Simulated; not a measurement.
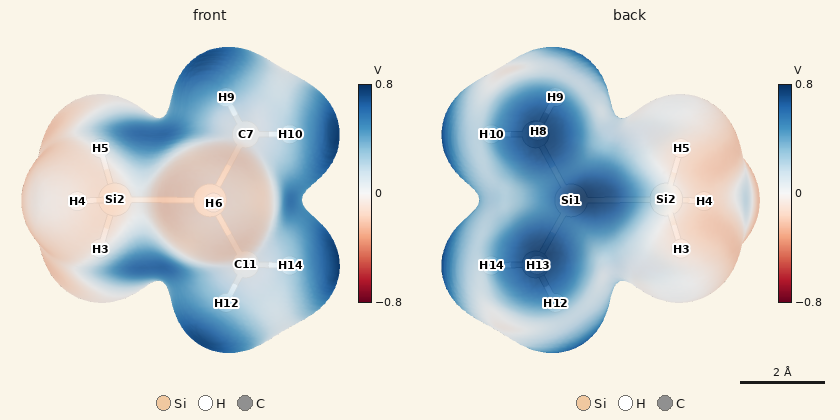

Figure. C₂H₁₀Si₂. The molecular electrostatic potential painted on the density surface at 0.002 e/bohr³, seen from the front and from behind; the colour scale runs from red (negative) to blue (positive).

Method: RKS PBE/6-31G* in the program.

```xyz
14

Si    0.2984   -0.0727   -0.1230
Si    0.7623    0.0161    2.1972
H     0.0380   -1.0704    2.9461
H     2.2280   -0.1428    2.4936
H     0.3280    1.3268    2.7964
H     1.6048   -0.2791   -0.8474
C    -0.4667    1.5660   -0.7102
H    -1.4208    1.7653   -0.1934
H     0.2084    2.4152   -0.5115
H    -0.6661    1.5365   -1.7955
C    -0.8487   -1.5375   -0.5151
H    -0.3957   -2.4933   -0.2027
H    -1.8148   -1.4352    0.0079
H    -1.0515   -1.5949   -1.5986
```

Where is the surface potential most negative and most positive?

Answer. The most negative region (about −0.2 V) lies over H3, H4, H5 and H6, the most positive (about +0.8 V) over the H and Si atoms.

The PBE/6-31G* relaxation behind this (14 atoms in its input) needed 77 s of wall time on 2 threads of Intel Xeon at 2.5 GHz (Skylake/Cascade Lake), with a peak memory of 0.15 GiB. The host was shared, and the program was a development build.
